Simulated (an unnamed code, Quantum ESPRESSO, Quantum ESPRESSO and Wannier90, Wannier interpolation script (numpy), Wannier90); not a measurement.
**free-standing triangular Rh monolayer, spacing 3.288 A: intrinsic Hall effects**

How large a transverse current does the Berry curvature of free-standing triangular Rh monolayer, spacing 3.288 A drive, and how does it follow the filling?

Method: PBE, plane waves, spinors with spin–orbit coupling; Wannier interpolation, in Quantum ESPRESSO and Wannier90.

### 1. Starting point

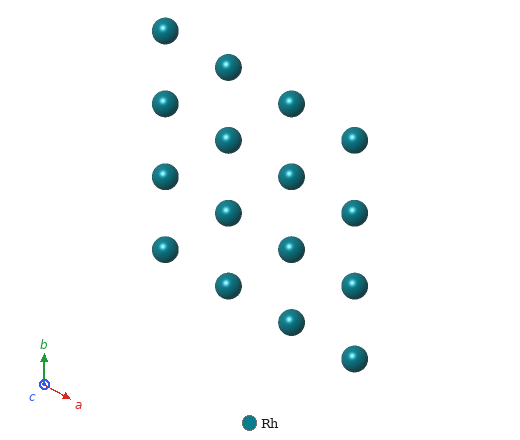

The starting structure, seen from above (rhodium blue). 3×3×1 cells are drawn. Some periodic images of atoms are drawn too.

The cell holds 1 atom: 1 Rh. Cell: a = 3.288 Å, b = 3.288 Å, c = 14.000 Å, α = 90.0°, β = 90.0°, γ = 120.0°. model lattice. Vacuum lies along c.

 

### 2. Self-consistent run

Anomalous and spin Hall currents need spin–orbit coupling here, so the states are spinors from the start. The run fixes the density and the energy scale for the windows of the Wannier step. With the coupling on, the direction of the moments lowers the symmetry and decides which components may be finite.

Starting order: parallel moments, majority spin along (0.00, 0.00, 1.00).

scf.in reads:

```
&control
  calculation = 'scf', prefix = 'w', outdir = './tmp', pseudo_dir = './pseudo'
/
&system
  ibrav = 0, nat = 1, ntyp = 1
  ecutwfc = 75
  occupations = 'smearing', smearing = 'mv', degauss = 0.009996
  nbnd = 29
  noncolin = .true., lspinorb = .true.
  starting_magnetization(1) = 0.088, angle1(1) = 0.0000, angle2(1) = 0.0000
/
&electrons
  conv_thr = 1e-09, mixing_beta = 0.4, mixing_mode = 'TF', electron_maxstep = 100
/
CELL_PARAMETERS angstrom
 3.28800000 0.00000000 0.00000000
 -1.64400000 2.84749200 0.00000000
 0.00000000 0.00000000 14.00000000
ATOMIC_SPECIES
 Rh 1.0 Rh.upf
ATOMIC_POSITIONS crystal
 Rh 0.00000000 0.00000000 0.50000000
K_POINTS automatic
 7 7 1 0 0 0
```

On the command line:

```
$ OMP_NUM_THREADS=1 mpirun -n 2 pw.x -nk 2 -in scf.in > scf.out
```

Log:

```text
[excerpt: banner, timings and solver notes left out]
Program PWSCF v.7.5 starts
     bravais-lattice index     =            0
     lattice parameter (alat)  =       6.2134  a.u.
     unit-cell volume          =     884.5430 (a.u.)^3
     number of atoms/cell      =            1
     number of atomic types    =            1
     number of electrons       =        17.00
     number of Kohn-Sham states=           29
     kinetic-energy cutoff     =      75.0000  Ry
     charge density cutoff     =     300.0000  Ry
     scf convergence threshold =      1.0E-09
     mixing beta               =       0.4000
     number of iterations used =            8  TF        mixing
     Exchange-correlation= PBE
                           (   1   4   3   4   0   0   0)
     Noncollinear calculation with spin-orbit
     celldm(1)=   6.213419  celldm(2)=   0.000000  celldm(3)=   0.000000
     celldm(4)=   0.000000  celldm(5)=   0.000000  celldm(6)=   0.000000
     crystal axes: (cart. coord. in units of alat)
               a(1) = (   1.000000   0.000000   0.000000 )
               a(2) = (  -0.500000   0.866026   0.000000 )
               a(3) = (   0.000000   0.000000   4.257908 )
     reciprocal axes: (cart. coord. in units 2 pi/alat)
               b(1) = (  1.000000  0.577350 -0.000000 )
               b(2) = (  0.000000  1.154700  0.000000 )
               b(3) = (  0.000000 -0.000000  0.234857 )
     PseudoPot. # 1 for Rh read from file:
     ./pseudo/Rh.upf
     Pseudo is Norm-conserving + core correction, Zval = 17.0
     Generated using ONCVPSP code by D. R. Hamann
     atomic species   valence    mass     pseudopotential
     Rh               17.00     1.00000     Rh( 1.00)
     24 Sym. Ops., with inversion, found
   Cartesian axes
     site n.     atom                  positions (alat units)
         1        Rh     tau(   1) = (   0.0000000   0.0000000   2.1289538  )
     number of k points=     8  Marzari-Vanderbilt smearing, width (Ry)=  0.0100
                       cart. coord. in units 2pi/alat
        k(    1) = (   0.0000000   0.0000000   0.0000000), wk =   0.0204082
        k(    2) = (   0.0000000   0.1649572   0.0000000), wk =   0.1224490
        k(    3) = (   0.0000000   0.3299144   0.0000000), wk =   0.1224490
        k(    4) = (   0.0000000   0.4948716   0.0000000), wk =   0.1224490
        k(    5) = (   0.1428571   0.2474358   0.0000000), wk =   0.1224490
        k(    6) = (   0.1428571   0.4123930   0.0000000), wk =   0.2448980
        k(    7) = (   0.1428571   0.5773502   0.0000000), wk =   0.1224490
        k(    8) = (   0.2857143   0.4948716   0.0000000), wk =   0.1224490
[... cut ...]
          k = 0.1429 0.2474 0.0000 (  9725 PWs)   bands (ev):
   -79.9985 -78.8270 -50.2365 -49.9581 -46.6016 -46.3295 -45.8156 -45.4505
    -4.2299  -3.7292  -3.4888  -3.3988  -3.3432  -2.9658  -2.7365  -2.5920
    -2.4708  -1.9402  -1.8331  -1.6319   1.4843   1.9407   3.5793   3.6834
     4.8671   5.0122   5.2321   5.3776   8.4499
          k = 0.1429 0.4124 0.0000 (  9703 PWs)   bands (ev):
   -79.9969 -78.8253 -50.2445 -49.9622 -46.6166 -46.3359 -45.8172 -45.4663
    -4.1055  -3.7289  -3.6873  -3.2521  -3.0375  -2.9213  -2.7758  -2.1947
    -2.1009  -1.6272  -0.8969  -0.3109   3.0918   3.5812   5.0182   5.1509
     5.2261   5.6602   6.3737   6.5524   6.6986
          k = 0.1429 0.5774 0.0000 (  9674 PWs)   bands (ev):
   -79.9961 -78.8245 -50.2480 -49.9640 -46.6232 -46.3387 -45.8178 -45.4732
    -4.1960  -3.8287  -3.5920  -3.3567  -3.1167  -2.9281  -2.6078  -2.1636
    -1.6562  -1.6040   1.3825   1.6300   2.1137   2.7969   4.5649   5.2156
     6.5547   6.7269   7.2584   7.3235   7.3704
          k = 0.2857 0.4949 0.0000 (  9674 PWs)   bands (ev):
   -79.9960 -78.8243 -50.2489 -49.9644 -46.6248 -46.3393 -45.8181 -45.4752
    -3.7222  -3.6997  -3.6655  -3.3720  -3.1272  -2.7864  -2.7564  -2.3969
    -2.3107  -1.6153   1.3953   1.9053   3.8755   4.3655   4.8151   4.8508
     5.2094   5.4470   6.9531   7.0434   7.5664
     the Fermi energy is    -1.9756 ev
!    total energy              =    -234.31646411 Ry
     estimated scf accuracy    <          1.0E-09 Ry
     smearing contrib. (-TS)   =       0.00055660 Ry
     internal energy E=F+TS    =    -234.31702071 Ry
     The total energy is F=E-TS. E is the sum of the following terms:
     one-electron contribution =    -476.80147851 Ry
     hartree contribution      =     236.55959176 Ry
     xc contribution           =     -37.57508615 Ry
     ewald contribution        =      43.49995219 Ry
     total magnetization       =     0.00     0.00     1.72 Bohr mag/cell
     absolute magnetization    =     1.77 Bohr mag/cell
     convergence has been achieved in  22 iterations
     XML data file, charge density, pseudopotentials, collected wavefunctions
     Called by init_run:
     Called by electrons:
     Called by c_bands:
     Called by *egterg:
     Called by h_psi:
                                        0.00s GPU  (     474 calls)
     General routines
     Parallel routines
=------------------------------------------------------------------------------=
   JOB DONE.
=------------------------------------------------------------------------------=
=------------------------------------------------------------------------------=
   JOB DONE.
=------------------------------------------------------------------------------=
```

Elapsed: 77 s, on 2 MPI ranks of Arm Neoverse V2, shared host; 2.5 min of CPU time.

This step gave:

| Quantity | Value |
| --- | --- |
| Fermi energy | -1.976 eV |
| magnetization | 0, 0, 1.72 μB |
| absolute magnetization | 1.77 μB |

Spin moment in the sphere by atom:

```csv
atom,x (μB),y (μB),z (μB),size
Rh1,0.00,0.00,1.63,1.63
```

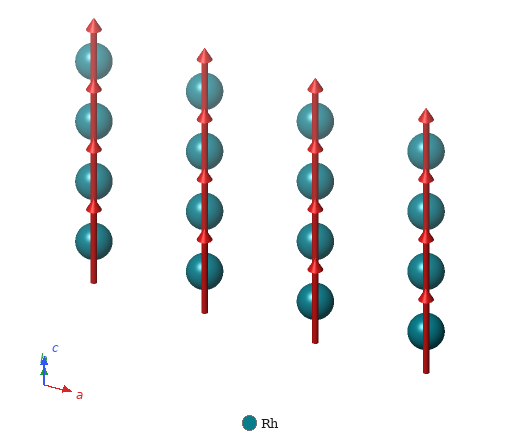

Spin moment in the sphere as arrows, the longest 1.63 μB. 3×3×1 cells are drawn. Some periodic images of atoms are drawn too.

The run ends ferromagnetic, in the typed pattern.

### 3. Reference path

A path that lies mostly off the mesh serves as the test of the interpolation.

bands.in reads:

```
&control
  calculation = 'bands', prefix = 'w', outdir = './tmp', pseudo_dir = './pseudo', verbosity = 'low'
/
&system
  ibrav = 0, nat = 1, ntyp = 1
  ecutwfc = 75
  occupations = 'smearing', smearing = 'mv', degauss = 0.009996
  nbnd = 29
  noncolin = .true., lspinorb = .true.
  starting_magnetization(1) = 0.088, angle1(1) = 0.0000, angle2(1) = 0.0000
/
&electrons
  conv_thr = 1e-09, mixing_beta = 0.4, mixing_mode = 'TF', electron_maxstep = 100, diago_full_acc = .true.
/
CELL_PARAMETERS angstrom
 3.28800000 0.00000000 0.00000000
 -1.64400000 2.84749200 0.00000000
 0.00000000 0.00000000 14.00000000
ATOMIC_SPECIES
 Rh 1.0 Rh.upf
ATOMIC_POSITIONS crystal
 Rh 0.00000000 0.00000000 0.50000000
K_POINTS crystal_b
4
 0.00000000 0.00000000 0.00000000 10
 0.49999997 0.00000004 0.00000000 10
 0.33333331 0.33333340 0.00000000 10
 0.00000000 0.00000000 0.00000000 10
```

On the command line:

```
$ OMP_NUM_THREADS=1 mpirun -n 2 pw.x -nk 2 -in bands.in > bands.out
```

Log:

```text
[excerpt: banner, timings and solver notes left out]
[banner, memory and clock lines left out]
     bravais-lattice index     =            0
     lattice parameter (alat)  =       6.2134  a.u.
     unit-cell volume          =     884.5430 (a.u.)^3
     number of atoms/cell      =            1
     number of atomic types    =            1
     number of electrons       =        17.00
     number of Kohn-Sham states=           29
     kinetic-energy cutoff     =      75.0000  Ry
     charge density cutoff     =     300.0000  Ry
     Exchange-correlation= PBE
[...]
-2.2716  -2.0558  -1.9433  -1.7529   0.0555   0.4498   2.5374   2.6482
     3.7272   3.8488   4.2256   4.3929   7.3094
          k = 0.0000 0.0000 0.0000 (  9787 PWs)   bands (ev):
   -80.0005 -78.8291 -50.2262 -49.9527 -46.5821 -46.3210 -45.8135 -45.4299
    -5.0430  -4.5953  -3.7784  -3.6018  -3.2668  -2.9638  -2.8155  -2.5003
    -2.2814  -2.0703  -1.9014  -1.7187  -0.0464   0.3358   2.4773   2.5885
     3.6597   3.7797   4.1676   4.3363   7.2413
     XML data file, pseudopotentials, collected wavefunctions
                                        0.00s GPU  (     941 calls)
                                        0.00s GPU  (     941 calls)
```

Run time: 95 s. Hardware: 2 MPI ranks; 3.2 min of CPU time.

### 4. Non-self-consistent run

This interface needs every point of a uniform mesh, without symmetry, and many empty states for the outer window.

nscf.in reads:

```
&control
  calculation = 'nscf', prefix = 'w', outdir = './tmp', pseudo_dir = './pseudo', verbosity = 'low'
/
&system
  ibrav = 0, nat = 1, ntyp = 1
  ecutwfc = 75
  occupations = 'smearing', smearing = 'mv', degauss = 0.009996
  nbnd = 89
  noncolin = .true., lspinorb = .true.
  starting_magnetization(1) = 0.088, angle1(1) = 0.0000, angle2(1) = 0.0000
  nosym = .true., noinv = .true.
/
&electrons
  conv_thr = 1e-09, mixing_beta = 0.4, mixing_mode = 'TF', electron_maxstep = 100, diago_full_acc = .true.
/
CELL_PARAMETERS angstrom
 3.28800000 0.00000000 0.00000000
 -1.64400000 2.84749200 0.00000000
 0.00000000 0.00000000 14.00000000
ATOMIC_SPECIES
 Rh 1.0 Rh.upf
ATOMIC_POSITIONS crystal
 Rh 0.00000000 0.00000000 0.50000000
K_POINTS crystal
25
 0.0000000000 0.0000000000 0.0000000000 0.04000000
 0.0000000000 0.2000000000 0.0000000000 0.04000000
 0.0000000000 0.4000000000 0.0000000000 0.04000000
 ... (the rest of the uniform mesh)
```

On the command line:

```
$ OMP_NUM_THREADS=1 mpirun -n 2 pw.x -nk 2 -in nscf.in > nscf.out
```

Log:

```text
[excerpt: banner, timings and solver notes left out]
[banner, memory and clock lines left out]
     bravais-lattice index     =            0
     lattice parameter (alat)  =       6.2134  a.u.
     unit-cell volume          =     884.5430 (a.u.)^3
     number of atoms/cell      =            1
     number of atomic types    =            1
     number of electrons       =        17.00
     number of Kohn-Sham states=           89
     kinetic-energy cutoff     =      75.0000  Ry
     charge density cutoff     =     300.0000  Ry
[...]
17.0318  17.0624  17.0988  17.1796  17.2168  17.2962  17.4863  17.5159
    17.7440  18.0346  19.6625  19.9802  20.0211  20.3858  21.0709  21.3627
    21.4244  21.5866  21.8924  22.0293  22.1005  22.2064  22.6761  22.7448
    22.7828  22.8211  22.9357  23.0276  23.1131  23.2130  23.5439  23.6636
    24.2836
     the Fermi energy is    -1.9099 ev
     (compare with:    -1.9756 eV, computed in scf)
     XML data file, pseudopotentials, collected wavefunctions
                                        0.00s GPU  (     851 calls)
                                        0.00s GPU  (     851 calls)
```

Wall time 6.1 min (2 MPI ranks); 12 min of CPU time.

### 5. Overlaps, projections and spin matrices

Overlaps between neighbouring points give spreads and the position operator; the spin matrices serve the spin current.

pw2wan.in reads:

```
&inputpp
  outdir = './tmp', prefix = 'w', seedname = 'w'
  write_mmn = .true., write_amn = .true., write_spn = .true., spn_formatted = .true.
/
```

On the command line:

```
$ OMP_NUM_THREADS=1 mpirun -n 2 pw2wannier90.x -in pw2wan.in > pw2wannier90.out
```

Log:

```text
[excerpt: banner, timings and solver notes left out]
[banner, memory and clock lines left out]
     Reading nscf_save data
     ./tmp/w.save/
     IMPORTANT: XC functional enforced from input :
     Exchange-correlation= PBE
                           (   1   4   3   4   0   0   0)
     Any further DFT definition will be discarded
     Please, verify this is what you really want
     Reading collected, re-writing distributed wavefunctions
      Spin CASE ( non-collinear )
  Wannier mode is: standalone
  -----------------
  *** Reading nnkp
  -----------------
[...]
0.000000    0.000000    2.128954  1  1  1    1.000000
[... cut ...]
  *** Compute  A projections
  Number of local k points =       25
  AMN calculated
  ---------------
  *** Compute  M
  ---------------
  Number of local k points =       25
  MMN calculated
  ------------------
  *** Compute  Spin
  ------------------
  Number of local k points =       25
  SPIN calculated
  *** Orbital terms are not computed
  *** SHC terms are not computed
  ----------------
  *** Write bands
  ----------------
  *** Plot info is not printed
  *** Parity info is not printed
  ------------
  *** Stop pp
  ------------
     Internal routines:
     Internal routines:
```

Wall time 52 s (2 MPI ranks); 1.7 min of CPU time.

### 6. Wannier90

The subspace is chosen for smoothness across the zone with the frozen states kept; with no localisation steps the functions are the projections of the trial orbitals on that subspace.

w.win reads:

```
num_wann = 18
num_bands = 81
exclude_bands = 1-8
dis_win_max = 22.62
dis_froz_max = 1.02
dis_num_iter = 100
dis_conv_tol = 1e-7
dis_mix_ratio = 0.8
num_iter = 0
conv_tol = 1e-6
conv_window = 4
num_print_cycles = 50
guiding_centres = true
spinors = true
spn_formatted = true
write_u_matrices = true
begin projections
f=0.000000,0.000000,0.500000:s;p;d
end projections
begin unit_cell_cart
ang
 3.28800000 0.00000000 0.00000000
 -1.64400000 2.84749200 0.00000000
 0.00000000 0.00000000 14.00000000
end unit_cell_cart
begin atoms_frac
Rh 0.00000000 0.00000000 0.50000000
end atoms_frac
mp_grid = 5 5 1
begin kpoints
 0.0000000000 0.0000000000 0.0000000000
 0.0000000000 0.2000000000 0.0000000000
 0.0000000000 0.4000000000 0.0000000000
 ... (the rest of the uniform mesh)
end kpoints
```

On the command line:

```
$ OMP_NUM_THREADS=1 mpirun -n 2 wannier90.x w > wannier90.out
```

Log:

```text
[excerpt: banners, tables of k-points and intermediate centres left out]
                                    SYSTEM
                                    ------
                              Lattice Vectors (Ang)
                    a_1     3.288000   0.000000   0.000000
                    a_2    -1.644000   2.847492   0.000000
                    a_3     0.000000   0.000000  14.000000
                   Unit Cell Volume:     131.07575  (Ang^3)
                        Reciprocal-Space Vectors (Ang^-1)
                    b_1     1.910944   1.103284  -0.000000
                    b_2     0.000000   2.206568   0.000000
                    b_3     0.000000  -0.000000   0.448799
 *----------------------------------------------------------------------------*
 |   Site       Fractional Coordinate          Cartesian Coordinate (Ang)     |
 +----------------------------------------------------------------------------+
 | rh   1   0.00000   0.00000   0.50000   |    0.00000   0.00000   7.00000    |
 *----------------------------------------------------------------------------*
                                ------------
                                K-POINT GRID
                                ------------
             Grid size =  5 x  5 x  1      Total points =   25
 *---------------------------------- MAIN ------------------------------------*
 |  Number of Wannier Functions               :                18             |
 |  Number of Objective Wannier Functions     :                18             |
 |  Number of input Bloch states              :                81             |
 |  Output verbosity (1=low, 5=high)          :                 1             |
[... cut ...]
 |  Iter     Omega_I(i-1)      Omega_I(i)      Delta (frac.)    Time   |<-- DIS
 +---------------------------------------------------------------------+<-- DIS
[... further iterations ...]
             <<<      Delta < 1.000E-07  over  3 iterations     >>>
             <<< Disentanglement convergence criteria satisfied >>>
        Final Omega_I    18.60770801 (Ang^2)
 +----------------------------------------------------------------------------+
 Writing checkpoint file w.chk... done
 *------------------------------- WANNIERISE ---------------------------------*
[... further iterations ...]
 | Iter  Delta Spread     RMS Gradient      Spread (Ang^2)  |<-- CONV
 +--------------------------------------------------------------------+<-- CONV
 Initial State
      0     0.305E+02     0.0000000000       30.4827658152  <-- CONV
 Final State
  WF centre and spread    1  (  0.000000,  0.000000,  7.000000 )     2.42024825
  WF centre and spread    2  ( -0.000000, -0.000000,  7.000000 )     2.43640609
  WF centre and spread    3  (  0.000000, -0.000000,  7.000000 )     3.46292085
  WF centre and spread    4  (  0.000000,  0.000000,  7.000000 )     2.80293084
  WF centre and spread    5  (  0.000000,  0.000000,  7.000000 )     2.72290863
  WF centre and spread    6  ( -0.000000, -0.000000,  7.000000 )     2.78667445
  WF centre and spread    7  ( -0.000000,  0.000000,  7.000000 )     2.72290878
  WF centre and spread    8  ( -0.000000, -0.000000,  7.000000 )     2.78667458
  WF centre and spread    9  ( -0.000000,  0.000000,  7.000000 )     0.80776542
  WF centre and spread   10  ( -0.000000, -0.000000,  7.000000 )     0.87955409
  WF centre and spread   11  (  0.000000, -0.000000,  7.000000 )     0.84572270
  WF centre and spread   12  ( -0.000000,  0.000000,  7.000000 )     0.88516469
  WF centre and spread   13  ( -0.000000, -0.000000,  7.000000 )     0.84572273
  WF centre and spread   14  ( -0.000000,  0.000000,  7.000000 )     0.88516476
  WF centre and spread   15  (  0.000000, -0.000000,  7.000000 )     0.78415811
  WF centre and spread   16  ( -0.000000, -0.000000,  7.000000 )     0.81184134
  WF centre and spread   17  ( -0.000000,  0.000000,  7.000000 )     0.78415813
  WF centre and spread   18  (  0.000000,  0.000000,  7.000000 )     0.81184138
  Sum of centres and spreads ( -0.000000,  0.000000,126.000000 )    30.48276582
         Spreads (Ang^2)       Omega I      =    18.607708011
        ================       Omega D      =     0.000073375
                               Omega OD     =    11.874984429
    Final Spread (Ang^2)       Omega Total  =    30.482765815
 Writing checkpoint file w.chk... done
 *---------------------------------------------------------------------------*
 |                               PLOTTING                                    |
 *---------------------------------------------------------------------------*
 All done: wannier90 exiting
```

Hardware: 2 MPI ranks.

Read from the output:

```yaml
gauge_invariant_spread: 18.61 Å²
diagonal_spread: 7.34e-5 Å²
off_diagonal_spread: 11.87 Å²
total_spread: 30.48 Å²
```

(Part 1 of 3 ends here.)

[Logs and program files are shortened in this print: banners, set-up blocks, solver, clock and traceback lines can be left out without a mark of their own.]

[Logs are printed without paths, hosts, clocks, repeated set-up lines and the standing remarks that a program may print on its own settings, such as how far it seeks lower states.]

[Hosts, paths, dates, database ids (printed as entryN), source tags and the programs' standing remarks are cut or masked in the printed files.]

[Where a cell is said to come from a database of computed structures, the database is the Materials Project.]

[Lattice constants of own cells that a recipe calls measured were typed without a cited source.]
